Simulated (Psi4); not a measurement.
## Run report: C$_{2}$H$_{8}$OSi, single-point calculation

System: C$_{2}$H$_{8}$OSi, SMILES CC[SiH2]O.
Method: PBE0/def2-SVP, RKS, dispersion D4 (Psi4 1.11).

The geometry comes from this level: PBE0-D4/def2-TZVP.

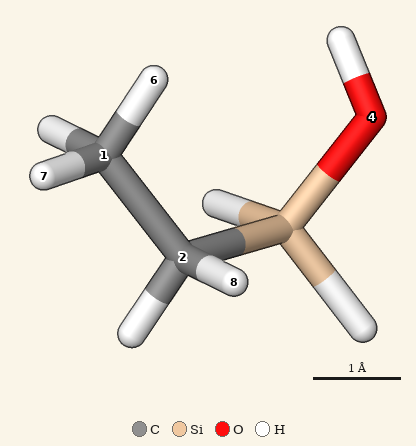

*The structure as given in the input (stick view, seen at a tilt; atoms are numbered from 1 in the order of the input).*

Bond lengths as drawn: C–C 1.53 Å, C–H 1.09 to 1.10 Å, C–Si 1.87 Å, H–O 0.96 Å, H–Si 1.48 to 1.49 Å and O–Si 1.65 Å.

Key numbers:

| quantity | value |
| --- | --- |
| outcome | converged |
| total energy | −445.277434 hartree |
| dispersion energy | −0.006535 hartree |
| basis functions | 100 |
| HOMO | −7.94 eV |
| LUMO | 0.99 eV |
| dipole moment | 1.63 D |
| hardware | 1 thread of Intel Xeon @ 2.50GHz (Skylake/Cascade Lake), 96 GiB of memory available, shared host |
| wall time | 14 s |
| peak memory | 0.87 GiB |

The input (input.inp):
```
memory 1600 MB

molecule {
  C     -1.462000    -0.315100    -0.130400
  C     -0.193100    -0.595200     0.670600
  Si     1.348100     0.138200    -0.088600
  O      1.258000     1.782700    -0.229600
  H     -1.384700    -0.701300    -1.150800
  H     -1.659100     0.758300    -0.198700
  H     -2.341400    -0.775300     0.326800
  H     -0.292100    -0.210900     1.691700
  H     -0.031100    -1.675800     0.767200
  H      1.555800    -0.473500    -1.435500
  H      2.530600    -0.124900     0.769100
  H      0.748100     2.137600    -0.957900
  units angstrom
  symmetry c1
}


energy("pbe0-d4/def2-SVP")
```

Command:
```bash
psi4 input.inp input.out -n 1
```

What the program printed:
```
Psi4 1.11 release

   => Loading Basis Set <=

    Name: DEF2-SVP
    Role: ORBITAL
    Keyword: BASIS

   => PBE0-D4(BJ,EEQ)ATM: Empirical Dispersion <=

        a1 =       0.400856
        a2 =       5.029288
       alp =      16.000000
        s6 =       1.000000
        s8 =       1.200655
        s9 =       1.000000
        ga =       3.000000
        gc =       2.000000
        wf =       6.000000

         ---------------------------------------------------------
                                   SCF
                              RKS Reference
                        1 Threads,   1525 MiB Core
         ---------------------------------------------------------

  ==> Geometry <==

    Molecular point group: c1
    Full point group: C1

    Geometry (in Angstrom), charge = 0, multiplicity = 1:

       Center              X                  Y                   Z               Mass
    ------------   -----------------  -----------------  -----------------  -----------------
         C           -1.949875734578    -0.583173326265    -0.132262840328    12.000000000000
         C           -0.680975734578    -0.863273326265     0.668737159672    12.000000000000
         SI           0.860224265422    -0.129873326265    -0.090462840328    27.976926534650
         O            0.770124265422     1.514626673735    -0.231462840328    15.994914619570
         H           -1.872575734578    -0.969373326265    -1.152662840328     1.007825032230
         H           -2.146975734578     0.490226673735    -0.200562840328     1.007825032230
         H           -2.829275734578    -1.043373326265     0.324937159672     1.007825032230
         H           -0.779975734578    -0.478973326265     1.689837159672     1.007825032230
         H           -0.518975734578    -1.943873326265     0.765337159672     1.007825032230
         H            1.067924265422    -0.741573326265    -1.437362840328     1.007825032230
         H            2.042724265422    -0.392973326265     0.767237159672     1.007825032230
         H            0.260224265422     1.869526673735    -0.959762840328     1.007825032230

  Running in c1 symmetry.

  Rotational constants: A =      0.33565  B =      0.11976  C =      0.09986 [cm^-1]
  Rotational constants: A =  10062.48629  B =   3590.37943  C =   2993.63283 [MHz]
  Nuclear repulsion =  176.424078165349016

  Charge       = 0
  Multiplicity = 1
  Electrons    = 42
  Nalpha       = 21
  Nbeta        = 21

  ==> Algorithm <==

  SCF Algorithm Type is DF.
  DIIS enabled.
  MOM disabled.
  Fractional occupation disabled.
  Guess Type is SAD.
  Energy threshold   = 1.00e-06
  Density threshold  = 1.00e-06
  Integral threshold = 1.00e-12

  ==> Primary Basis <==

  Basis Set: DEF2-SVP
    Blend: DEF2-SVP
    Number of shells: 50
    Number of basis functions: 100
    Number of Cartesian functions: 104
    Spherical Harmonics?: true
    Max angular momentum: 2

  ==> DFT Potential <==

   => LibXC <=

    Version 7.1.2

   => Composite Functional: PBE0-D4BJEEQATM <=

    PBE0-d4bjeeqatm Hyb-GGA Exchange-Correlation Functional

    Deriv               =              1
    GGA                 =           TRUE
    Meta                =          FALSE

    Exchange Hybrid     =           TRUE
    MP2 Hybrid          =          FALSE

   => Exchange Functionals <=

    0.7500   Perdew, Burke & Ernzerhof

   => Exact (HF) Exchange <=

    0.2500               HF

   => Correlation Functionals <=

    1.0000   Perdew, Burke & Ernzerhof

   => LibXC Density Thresholds  <==

    XC_HYB_GGA_XC_PBEH:  1.00E-15

   => Molecular Quadrature <=

    Radial Scheme          =       TREUTLER
    Pruning Scheme         =           NONE
    Nuclear Scheme         =       TREUTLER

    Blocking Scheme        =         OCTREE
    BS radius alpha        =              1
    Pruning alpha          =              1
    Radial Points          =             75
    Spherical Points       =            302
    Total Points           =         257226
    Total Blocks           =           1957
    Max Points             =            256
    Max Functions          =             98
    Weights Tolerance      =       1.00E-15

   => Loading Basis Set <=

    Name: (DEF2-SVP AUX)
    Role: JKFIT
    Keyword: DF_BASIS_SCF

  ==> Integral Setup <==

  DFHelper Memory: AOs need 0.041 GiB; user supplied 0.531 GiB.
  SCF_SUBTYPE=INCORE selected. In-core MEM_DF algorithm will be used.
  Using in-core AOs.

  ==> MemDFJK: Density-Fitted J/K Matrices <==

    J tasked:                   Yes
    K tasked:                   Yes
    wK tasked:                   No
    Memory [MiB]:               543
    Algorithm:                 Core
    Schwarz Cutoff:           1E-12
    Mask sparsity (%):       1.3800
    Fitting Condition:        1E-10

   => Auxiliary Basis Set <=

  Basis Set: (DEF2-SVP AUX)
    Blend: DEF2-UNIVERSAL-JKFIT
    Number of shells: 161
    Number of basis functions: 499
    Number of Cartesian functions: 586
    Spherical Harmonics?: true
    Max angular momentum: 4

  Cached 100.0% of DFT collocation blocks in 0.586 [GiB].

  Minimum eigenvalue in the overlap matrix is 4.1239804319E-03.
  Reciprocal condition number of the overlap matrix is 6.8157759234E-04.
    Using symmetric orthogonalization.

  ==> Pre-Iterations <==

  SCF Guess: Superposition of Atomic Densities via on-the-fly atomic UHF (no occupation information).

   -------------------------
    Irrep   Nso     Nmo
   -------------------------
     A        100     100
   -------------------------
    Total     100     100
   -------------------------

  ==> Iterations <==

                           Total Energy        Delta E     RMS |[F,P]|

   @DF-RKS iter SAD:  -444.68159553797057   -4.44682e+02   0.00000e+00
   @DF-RKS iter   1:  -444.91520727509442   -2.33612e-01   8.69548e-03 ADIIS/DIIS
   @DF-RKS iter   2:  -444.69129611783683    2.23911e-01   1.11234e-02 ADIIS/DIIS
   @DF-RKS iter   3:  -445.27257569009316   -5.81280e-01   1.03628e-03 ADIIS/DIIS
   @DF-RKS iter   4:  -445.27623987722637   -3.66419e-03   5.10955e-04 ADIIS/DIIS
   @DF-RKS iter   5:  -445.27740025515277   -1.16038e-03   7.81669e-05 DIIS
   @DF-RKS iter   6:  -445.27743295444657   -3.26993e-05   1.49317e-05 DIIS
   @DF-RKS iter   7:  -445.27743399633550   -1.04189e-06   4.50752e-06 DIIS
   @DF-RKS iter   8:  -445.27743409387176   -9.75363e-08   1.14517e-06 DIIS
   @DF-RKS iter   9:  -445.27743410092495   -7.05319e-09   1.68756e-07 DIIS
  Energy and wave function converged.

  ==> Post-Iterations <==

   Electrons on quadrature grid:
      Ntotal   =   42.0000316369 ; deviation = 3.164e-05

    Orbital Energies [Eh]
    ---------------------

    Doubly Occupied:

       1A    -66.247248     2A    -19.202863     3A    -10.232481
       4A    -10.220920     5A     -5.336686     6A     -3.675554
       7A     -3.673488     8A     -3.672691     9A     -1.009488
      10A     -0.776413    11A     -0.637968    12A     -0.563410
      13A     -0.478582    14A     -0.458039    15A     -0.429870
      16A     -0.398581    17A     -0.374398    18A     -0.364403
      19A     -0.355685    20A     -0.323316    21A     -0.291807

    Virtual:

      22A      0.036557    23A      0.070485    24A      0.096194
      25A      0.105094    26A      0.121930    27A      0.123769
      28A      0.134398    29A      0.157686    30A      0.167018
      31A      0.168742    32A      0.224274    33A      0.286038
      34A      0.342312    35A      0.393456    36A      0.404672
      37A      0.424750    38A      0.473535    39A      0.488696
      40A      0.511448    41A      0.528416    42A      0.558124
      43A      0.585248    44A      0.639549    45A      0.652586
      46A      0.681621    47A      0.687420    48A      0.698307
      49A      0.705762    50A      0.711427    51A      0.756787
      52A      0.762897    53A      0.840955    54A      0.870747
      55A      0.887305    56A      0.926888    57A      1.032257
      58A      1.059227    59A      1.084078    60A      1.168746
      61A      1.191651    62A      1.235144    63A      1.299770
      64A      1.370260    65A      1.482325    66A      1.510682
      67A      1.536296    68A      1.554146    69A      1.633837
      70A      1.652673    71A      1.728514    72A      1.731657
      73A      1.758504    74A      1.776151    75A      1.807492
      76A      1.819353    77A      1.859638    78A      1.889100
      79A      1.906758    80A      1.971045    81A      2.066267
      82A      2.101242    83A      2.211125    84A      2.232021
      85A      2.256123    86A      2.274267    87A      2.401262
      88A      2.459476    89A      2.535531    90A      2.581301
      91A      2.735834    92A      2.758749    93A      2.875171
      94A      2.901455    95A      2.962472    96A      2.989266
      97A      3.004986    98A      3.054473    99A      3.177034
     100A      3.719157

    Final Occupation by Irrep:
              A
    DOCC [    21 ]
    NA   [    21 ]
    NB   [    21 ]

  @DF-RKS Final Energy:  -445.27743410092495

   => Energetics <=

    Nuclear Repulsion Energy =            176.4240781653490160
    One-Electron Energy =                -962.7380024742260503
    Two-Electron Energy =                 373.6811385193534534
    DFT Exchange-Correlation Energy =     -32.6381133742998202
    Empirical Dispersion Energy =          -0.0065349371015246
    VV10 Nonlocal Energy =                  0.0000000000000000
    Total Energy =                       -445.2774341009249497

Computation Completed

Properties will be evaluated at   0.000000,   0.000000,   0.000000 [a0]

Properties computed using the SCF density matrix

 Multipole Moments:

 ------------------------------------------------------------------------------------
     Multipole            Electronic (a.u.)      Nuclear  (a.u.)        Total (a.u.)
 ------------------------------------------------------------------------------------

 L = 1.  Multiply by 2.5417464519 to convert [e a0] to [Debye]
 Dipole X            :          3.8969318           -4.4557490           -0.5588173
 Dipole Y            :          2.8822821           -3.0051931           -0.1229110
 Dipole Z            :         -0.0984646           -0.1933932           -0.2918579
 Magnitude           :                                                    0.6423121

 ------------------------------------------------------------------------------------

	total time  =         12 seconds =       0.20 minutes

    Psi4 run time: 0:00:12.23
```

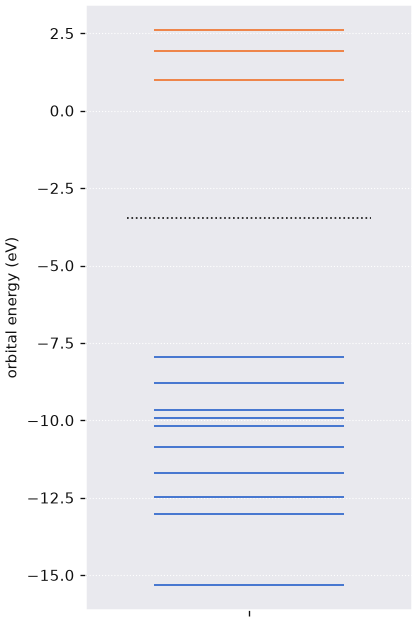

*Orbital energies near the frontier; the dotted line parts filled from empty levels, and levels within 0.02 eV of each other stand side by side.*

Highest filled −7.94 eV, lowest empty 0.99 eV, 8.93 eV apart.
